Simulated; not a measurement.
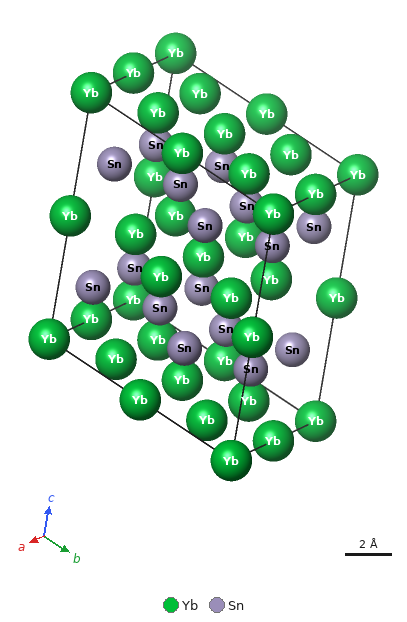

The structure (spheres-only view of the cell of the calculation, seen slightly off an axis). An atom can appear more than once, as a periodic image.

**Yb15Sn16: single-point calculation**

The run: single-point calculation of Yb15Sn16 (defect cell, 31 atoms in the cell). Method and program: DFT, PBE, plane waves, PAW.

The run did not end well.

**Input**
```yaml
crystal:
  lattice:
    - [-6.9806568499, 6.9806568499, 0.0]
    - [6.9806568499, 6.9806568499, 0.0]
    - [0.0, -6.9806568499, -8.8538292913]
  atoms:
    - { symbol: Yb, position: [0.7371843214, 0.2371843214, 0.5] }
    - { symbol: Yb, position: [0.5, 0.0, 0.0] }
    - { symbol: Yb, position: [0.7510163647, 0.2510163647, 0.0020327295] }
    - { symbol: Yb, position: [0.0, 0.0, 0.5] }
    - { symbol: Yb, position: [0.2628156786, 0.2371843214, 0.5] }
    - { symbol: Yb, position: [1.0, 0.0, 0.0] }
    - { symbol: Yb, position: [0.5, 0.5, 0.5] }
    - { symbol: Yb, position: [0.25, 0.25, 0.0] }
    - { symbol: Yb, position: [0.7371843214, 0.7628156786, 0.5] }
    - { symbol: Yb, position: [0.5, 0.5, 0.0] }
    - { symbol: Yb, position: [0.75, 0.75, 0.0] }
    - { symbol: Yb, position: [0.0, 0.5, 0.5] }
    - { symbol: Yb, position: [0.2628156786, 0.7628156786, 0.5] }
    - { symbol: Yb, position: [0.0, 0.5, 0.0] }
    - { symbol: Yb, position: [0.2489836353, 0.7489836353, -0.0020327295] }
    - { symbol: Sn, position: [0.3739990282, 0.1218533122, 0.2479980563] }
    - { symbol: Sn, position: [0.6247307178, 0.3759833758, 0.2519667515] }
    - { symbol: Sn, position: [0.3781466878, 0.1260009718, 0.7520019437] }
    - { symbol: Sn, position: [0.6260009718, 0.3738552559, 0.7520019437] }
    - { symbol: Sn, position: [0.8759833758, 0.1247307178, 0.2519667515] }
    - { symbol: Sn, position: [0.1272360338, 0.3759833758, 0.2519667515] }
    - { symbol: Sn, position: [0.8738552559, 0.1260009718, 0.7520019437] }
    - { symbol: Sn, position: [0.3739990282, 0.6261447441, 0.2479980563] }
    - { symbol: Sn, position: [0.1240166242, 0.3727639662, 0.7480332485] }
    - { symbol: Sn, position: [0.6218533122, 0.8739990282, 0.2479980563] }
    - { symbol: Sn, position: [0.3752692822, 0.6240166242, 0.7480332485] }
    - { symbol: Sn, position: [0.6260009718, 0.8781466878, 0.7520019437] }
    - { symbol: Sn, position: [0.8759833758, 0.6272360338, 0.2519667515] }
    - { symbol: Sn, position: [0.1261447441, 0.8739990282, 0.2479980563] }
    - { symbol: Sn, position: [0.8727639662, 0.6240166242, 0.7480332485] }
    - { symbol: Sn, position: [0.1240166242, 0.8752692822, 0.7480332485] }
basis:
  ecutwfc: 420
  xc_grid: 2
kpoints:
  mp_grid: { grid: [3, 3, 3], shift: [0.5, 0.5, 0.5] }
hamiltonian:
  xc: pbe
scf:
  occupations: { method: tetrahedron }
output:
  forces: true
  eigenvalues: true
```

Hardware: 8 threads of Intel Xeon @ 2.50GHz (Skylake/Cascade Lake), 32 GiB of memory available, shared host.

Run as:
```bash
dft run input.yaml --threads 8 --pin off --max-ram 14336MiB --backend cpu --events-out ev --progress --plain --runs-dir out
```

**Log**
```
Warning: output.forces, output.stress, relax.cell or npt_langevin: where a Kohn–Sham band that disperses or a degenerate level is filled in part under the method tetrahedron, the forces or the stress that this run publishes need not agree with its energy (scf.occupations.method in the input reference, under Limitations); prefer a smearing scheme for the forces or the stress
Warning: crystal.symmetry: narrowed to the stabiliser of the k-point mesh — unitary ops 16 → 8; excluded 8 operations that carry a point of the 3×3×3 mesh (shift [0.5, 0.5, 0.5]) off the mesh (the run samples exactly the mesh kpoints.mp_grid names, as under crystal.symmetry.detect: false, and its converged state has the mesh's symmetry, not the crystal's; ε∞, the Born charges and the force constants of a linear response (`dielectric:` by the response, `phonons.method: dfpt`) are averaged over those of the crystal's operations that the state keeps within a tolerance, where `mesh_tensors`, `unaveraged_element` or `gamma_mean_max_change_ev_ang2` stands beside them; a row that `dielectric.field_direction` solves alone is averaged likewise, with nothing beside; a Γ-centred mesh of equal divisions is mapped onto itself by every operation and keeps the whole group, as does a half-shifted one under kpoints.further_shifts: images)
band count auto-derived: 354 (N_el = 584.0; filled up to band 292; 351 by the electrons, moments and atoms)
Engine: dft, x86_64-unknown-linux-gnu
Pseudopotentials: kind: paw
Pseudopotential: Yb, paw, valence charge 24, recommended cutoff 420 eV (normal), Yb.paw
Pseudopotential: Sn, paw, valence charge 14, recommended cutoff 420 eV (normal), Sn.paw
Functional definition: PBE
  parameter kappa = 0.804
  parameter beta = 0.06672455060314922
  exchange = pbe_x(kappa = kappa, mu = beta*pi^2/3)
  correlation = pbe_c(beta = beta)
Crystal: 31 atoms, lattice volume = 862.887 Å³
Basis set: ecut = 420 eV, 16841 PW (Γ), exchange–correlation on 144×144×160 points (8 copies of the dense FFT grid, shifted against one another)
Bands: 354, of which v1, the nominal top of the filled ones, is band 292 counted from 1 (291 counted from 0)
Symmetry: 8 space group operations
k-points: 8 of 27
Non-local potential: Yb, projectors of the file, l = 0: 3, l = 1: 2, l = 2: 2, l = 3: 3
Non-local potential: Sn, projectors of the file, l = 0: 2, l = 1: 2, l = 2: 2, l = 3: 2
PAW form: soft (Blöchl's): semilocal exchange-correlation on the pseudo side does not see the compensation charge
PAW one-centre angular grid: Yb, 590 points (default); XC on 64 Gauss nodes
PAW one-centre angular grid: Sn, 590 points (default); XC on 64 Gauss nodes
Initial density: superposition of atomic densities (chi_scale 0.1, normalization cell)
Initial wavefunctions: pseudopotential atomic-orbital guess
Functional: x = pbe(κ = 0.804, μ = 0.2195149727645171), c = pbe(β = 0.06672455060314922)
SCF iter   1: F=—  HF=-303331.202049 eV  |F-HF|=—  |Δ(HF+E_count)|=         —  Δρ=1.65e-2  dr2=3.07e0  ethr=3.10e-3  ⟨swp⟩=6.2  Hψ=11148  notcnv=0  defer=114
preconditioner: auto → Kerker (q_TF=auto, 2.556 Å⁻¹)  [metal: no gap  n_scr=246 (ndim 8)  ℏωp=29.8 eV  f_vac=0.009]
SCF iter   2: F=—  HF=-303331.107698 eV  |F-HF|=—  |Δ(HF+E_count)|=   9.44e-2  Δρ=1.81e-2  dr2=2.97e0  ethr=5.25e-4  ⟨swp⟩=3.0  Hψ=5716  notcnv=0  defer=431
SCF iter   3: F=—  HF=-303340.032950 eV  |F-HF|=—  |Δ(HF+E_count)|=    8.93e0  Δρ=2.53e-1  dr2=6.65e2  ethr=5.09e-4  ⟨swp⟩=5.8  Hψ=7780  notcnv=0  defer=408  recentre
SCF iter   4: F=—  HF=-303331.857322 eV  |F-HF|=—  |Δ(HF+E_count)|=    8.18e0  Δρ=4.23e-2  dr2=1.84e1  ethr=5.09e-4  ⟨swp⟩=3.0  Hψ=6374  notcnv=0  defer=432
SCF iter   5: F=—  HF=-303331.352720 eV  |F-HF|=—  |Δ(HF+E_count)|=   5.05e-1  Δρ=1.98e-2  dr2=3.16e0  ethr=5.09e-4  ⟨swp⟩=3.0  Hψ=5570  notcnv=0  defer=427
SCF iter   6: F=—  HF=-303331.213626 eV  |F-HF|=—  |Δ(HF+E_count)|=   1.39e-1  Δρ=1.57e-2  dr2=1.86e0  ethr=5.09e-4  ⟨swp⟩=3.0  Hψ=3326  notcnv=0  defer=427
SCF iter   7: F=—  HF=-303331.685702 eV  |F-HF|=—  |Δ(HF+E_count)|=   4.72e-1  Δρ=5.35e-2  dr2=2.90e1  ethr=3.18e-4  ⟨swp⟩=3.4  Hψ=4241  notcnv=0  defer=430  recentre
SCF iter   8: F=—  HF=-303331.215822 eV  |F-HF|=—  |Δ(HF+E_count)|=   4.70e-1  Δρ=2.29e-2  dr2=5.05e0  ethr=3.18e-4  ⟨swp⟩=4.0  Hψ=5843  notcnv=0  defer=430
SCF iter   9: F=—  HF=-303331.160761 eV  |F-HF|=—  |Δ(HF+E_count)|=   5.51e-2  Δρ=2.22e-2  dr2=4.81e0  ethr=3.18e-4  ⟨swp⟩=3.0  Hψ=4189  notcnv=0  defer=431
SCF iter  10: F=—  HF=-303331.072108 eV  |F-HF|=—  |Δ(HF+E_count)|=   8.87e-2  Δρ=1.05e-2  dr2=8.96e-1  ethr=3.18e-4  ⟨swp⟩=3.0  Hψ=3376  notcnv=0  defer=431
SCF iter  11: F=—  HF=-303331.031294 eV  |F-HF|=—  |Δ(HF+E_count)|=   4.08e-2  Δρ=7.68e-3  dr2=5.46e-1  ethr=1.53e-4  ⟨swp⟩=2.2  Hψ=3438  notcnv=0  defer=431
SCF iter  12: F=—  HF=-303330.992472 eV  |F-HF|=—  |Δ(HF+E_count)|=   3.88e-2  Δρ=4.72e-3  dr2=2.22e-1  ethr=9.35e-5  ⟨swp⟩=2.8  Hψ=3143  notcnv=0  defer=431
SCF iter  13: F=—  HF=-303330.984553 eV  |F-HF|=—  |Δ(HF+E_count)|=   7.92e-3  Δρ=3.57e-3  dr2=1.35e-1  ethr=3.81e-5  ⟨swp⟩=3.0  Hψ=3680  notcnv=0  defer=431
SCF iter  14: F=—  HF=-303330.979026 eV  |F-HF|=—  |Δ(HF+E_count)|=   5.53e-3  Δρ=2.26e-3  dr2=6.47e-2  ethr=2.32e-5  ⟨swp⟩=2.9  Hψ=4556  notcnv=0  defer=431
SCF iter  15: F=—  HF=-303330.978557 eV  |F-HF|=—  |Δ(HF+E_count)|=   4.69e-4  Δρ=1.75e-3  dr2=4.89e-2  ethr=1.11e-5  ⟨swp⟩=3.1  Hψ=4295  notcnv=0  defer=431
SCF iter  16: F=—  HF=-303330.977173 eV  |F-HF|=—  |Δ(HF+E_count)|=   1.38e-3  Δρ=1.24e-3  dr2=2.47e-2  ethr=8.37e-6  ⟨swp⟩=3.1  Hψ=3313  notcnv=0  defer=431
SCF iter  17: F=—  HF=-303330.977280 eV  |F-HF|=—  |Δ(HF+E_count)|=   1.07e-4  Δρ=1.37e-3  dr2=2.70e-2  ethr=4.23e-6  ⟨swp⟩=3.0  Hψ=3451  notcnv=0  defer=431
SCF iter  18: F=—  HF=-303330.977057 eV  |F-HF|=—  |Δ(HF+E_count)|=   2.23e-4  Δρ=1.23e-3  dr2=2.11e-2  ethr=4.23e-6  ⟨swp⟩=2.8  Hψ=3484  notcnv=0  defer=431
SCF iter  19: F=—  HF=-303330.977754 eV  |F-HF|=—  |Δ(HF+E_count)|=   6.96e-4  Δρ=1.36e-3  dr2=2.60e-2  ethr=3.61e-6  ⟨swp⟩=3.0  Hψ=3347  notcnv=0  defer=431
SCF iter  20: F=—  HF=-303330.976493 eV  |F-HF|=—  |Δ(HF+E_count)|=   1.26e-3  Δρ=6.88e-4  dr2=9.84e-3  ethr=3.61e-6  ⟨swp⟩=3.0  Hψ=3234  notcnv=0  defer=431
SCF iter  21: F=—  HF=-303330.976371 eV  |F-HF|=—  |Δ(HF+E_count)|=   1.22e-4  Δρ=6.30e-4  dr2=6.58e-3  ethr=1.69e-6  ⟨swp⟩=2.9  Hψ=2473  notcnv=0  defer=431
SCF iter  22: F=—  HF=-303330.977030 eV  |F-HF|=—  |Δ(HF+E_count)|=   6.59e-4  Δρ=9.98e-4  dr2=1.28e-2  ethr=1.13e-6  ⟨swp⟩=3.0  Hψ=3903  notcnv=0  defer=431  recentre
SCF iter  23: F=—  HF=-303330.976406 eV  |F-HF|=—  |Δ(HF+E_count)|=   6.23e-4  Δρ=4.36e-4  dr2=4.08e-3  ethr=1.13e-6  ⟨swp⟩=3.0  Hψ=3674  notcnv=0  defer=431
SCF iter  24: F=—  HF=-303330.976425 eV  |F-HF|=—  |Δ(HF+E_count)|=   1.82e-5  Δρ=2.25e-4  dr2=1.42e-3  ethr=6.99e-7  ⟨swp⟩=2.5  Hψ=3984  notcnv=0  defer=431
SCF iter  25: F=—  HF=-303330.976574 eV  |F-HF|=—  |Δ(HF+E_count)|=   1.49e-4  Δρ=2.29e-4  dr2=6.11e-4  ethr=2.42e-7  ⟨swp⟩=3.1  Hψ=4110  notcnv=0  defer=431
SCF iter  26: F=—  HF=-303330.976904 eV  |F-HF|=—  |Δ(HF+E_count)|=   3.30e-4  Δρ=4.36e-4  dr2=1.78e-3  ethr=1.05e-7  ⟨swp⟩=4.1  Hψ=5151  notcnv=0  defer=431  recentre
SCF iter  27: F=—  HF=-303330.976714 eV  |F-HF|=—  |Δ(HF+E_count)|=   1.90e-4  Δρ=2.97e-4  dr2=8.24e-4  ethr=1.05e-7  ⟨swp⟩=3.5  Hψ=3840  notcnv=0  defer=431
SCF iter  28: F=—  HF=-303330.976783 eV  |F-HF|=—  |Δ(HF+E_count)|=   6.93e-5  Δρ=2.81e-4  dr2=7.45e-4  ethr=1.05e-7  ⟨swp⟩=3.4  Hψ=3509  notcnv=0  defer=431
SCF iter  29: F=—  HF=-303330.976776 eV  |F-HF|=—  |Δ(HF+E_count)|=   6.51e-6  Δρ=1.04e-4  dr2=1.14e-4  ethr=1.05e-7  ⟨swp⟩=3.0  Hψ=3632  notcnv=0  defer=431
SCF iter  30: F=—  HF=-303330.976769 eV  |F-HF|=—  |Δ(HF+E_count)|=   7.80e-6  Δρ=1.13e-4  dr2=1.21e-4  ethr=1.95e-8  ⟨swp⟩=3.1  Hψ=4670  notcnv=0  defer=431
SCF iter  31: F=—  HF=-303330.976793 eV  |F-HF|=—  |Δ(HF+E_count)|=   2.47e-5  Δρ=8.17e-5  dr2=5.79e-5  ethr=1.95e-8  ⟨swp⟩=3.0  Hψ=3499  notcnv=0  defer=431
SCF iter  32: F=—  HF=-303330.976359 eV  |F-HF|=—  |Δ(HF+E_count)|=   4.34e-4  Δρ=6.92e-5  dr2=5.10e-5  ethr=9.92e-9  ⟨swp⟩=3.1  Hψ=4193  notcnv=0  defer=431
SCF iter  33: F=—  HF=-303330.976386 eV  |F-HF|=—  |Δ(HF+E_count)|=   2.61e-5  Δρ=1.07e-4  dr2=1.10e-4  ethr=8.73e-9  ⟨swp⟩=3.0  Hψ=3710  notcnv=0  defer=431  recentre
SCF iter  34: F=—  HF=-303330.976369 eV  |F-HF|=—  |Δ(HF+E_count)|=   1.65e-5  Δρ=4.50e-5  dr2=2.53e-5  ethr=8.73e-9  ⟨swp⟩=3.1  Hψ=3538  notcnv=0  defer=431
SCF iter  35: F=—  HF=-303330.976373 eV  |F-HF|=—  |Δ(HF+E_count)|=   3.53e-6  Δρ=2.58e-5  dr2=1.01e-5  ethr=4.33e-9  ⟨swp⟩=3.0  Hψ=3602  notcnv=0  defer=431
SCF iter  36: F=—  HF=-303330.976381 eV  |F-HF|=—  |Δ(HF+E_count)|=   8.68e-6  Δρ=3.72e-5  dr2=1.40e-5  ethr=1.72e-9  ⟨swp⟩=3.4  Hψ=4190  notcnv=0  defer=431
SCF iter  37: F=—  HF=-303330.976379 eV  |F-HF|=—  |Δ(HF+E_count)|=   2.78e-6  Δρ=3.38e-5  dr2=1.24e-5  ethr=1.72e-9  ⟨swp⟩=3.1  Hψ=3545  notcnv=0  defer=431
SCF iter  38: F=—  HF=-303330.976376 eV  |F-HF|=—  |Δ(HF+E_count)|=   2.83e-6  Δρ=3.28e-5  dr2=1.07e-5  ethr=1.72e-9  ⟨swp⟩=3.0  Hψ=3334  notcnv=0  defer=431
SCF iter  39: F=—  HF=-303330.976381 eV  |F-HF|=—  |Δ(HF+E_count)|=   5.70e-6  Δρ=1.34e-5  dr2=2.12e-6  ethr=1.72e-9  ⟨swp⟩=3.0  Hψ=3674  notcnv=0  defer=431
SCF iter  40: F=—  HF=-303330.976379 eV  |F-HF|=—  |Δ(HF+E_count)|=   2.07e-6  Δρ=1.61e-5  dr2=2.94e-6  ethr=3.64e-10  ⟨swp⟩=3.0  Hψ=4834  notcnv=0  defer=431
SCF iter  41: F=—  HF=-303330.976380 eV  |F-HF|=—  |Δ(HF+E_count)|=   7.84e-7  Δρ=8.38e-6  dr2=9.18e-7  ethr=3.64e-10  ⟨swp⟩=3.0  Hψ=2908  notcnv=0  defer=431
SCF iter  42: F=—  HF=-303330.976379 eV  |F-HF|=—  |Δ(HF+E_count)|=   1.40e-6  Δρ=1.03e-5  dr2=1.29e-6  ethr=1.57e-10  ⟨swp⟩=3.0  Hψ=3760  notcnv=0  defer=431
SCF iter  43: F=—  HF=-303330.976382 eV  |F-HF|=—  |Δ(HF+E_count)|=   3.64e-6  Δρ=1.30e-5  dr2=1.75e-6  ethr=1.57e-10  ⟨swp⟩=3.0  Hψ=3551  notcnv=0  defer=431
SCF iter  44: F=—  HF=-303330.976381 eV  |F-HF|=—  |Δ(HF+E_count)|=   1.57e-6  Δρ=6.65e-6  dr2=4.95e-7  ethr=1.57e-10  ⟨swp⟩=3.2  Hψ=3846  notcnv=0  defer=431
SCF iter  45: F=—  HF=-303330.976380 eV  |F-HF|=—  |Δ(HF+E_count)|=   2.98e-7  Δρ=4.78e-6  dr2=3.00e-7  ethr=8.47e-11  ⟨swp⟩=3.0  Hψ=4088  notcnv=0  defer=431
SCF iter  46: F=—  HF=-303330.976381 eV  |F-HF|=—  |Δ(HF+E_count)|=   1.96e-7  Δρ=3.08e-6  dr2=1.84e-7  ethr=5.15e-11  ⟨swp⟩=3.0  Hψ=3630  notcnv=0  defer=431
```

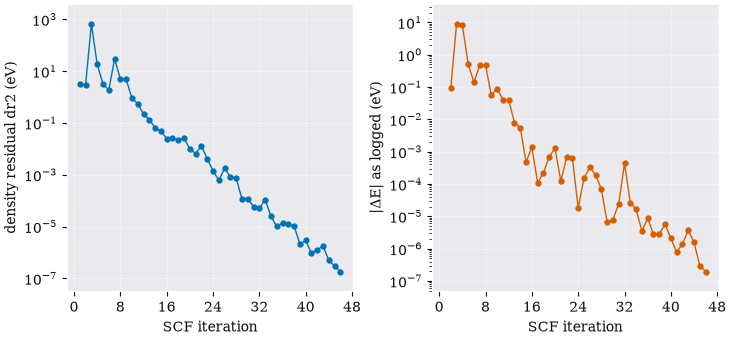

Convergence of the self-consistent field: density residual dr2 and size of the energy change against the SCF iteration. The run ended after 46 iterations.

**Outcome**

- outcome: stopped at the time limit
- wall time: 74 s (CPU time 8.8 min)
- peak memory: 9.3 GiB

**What went wrong**

The run was cut off by its time limit, so the output is incomplete. Warnings of the run: the k-point mesh lowers the symmetry that the run can use; forces and stress from tetrahedron occupations may miss the slope of the energy.
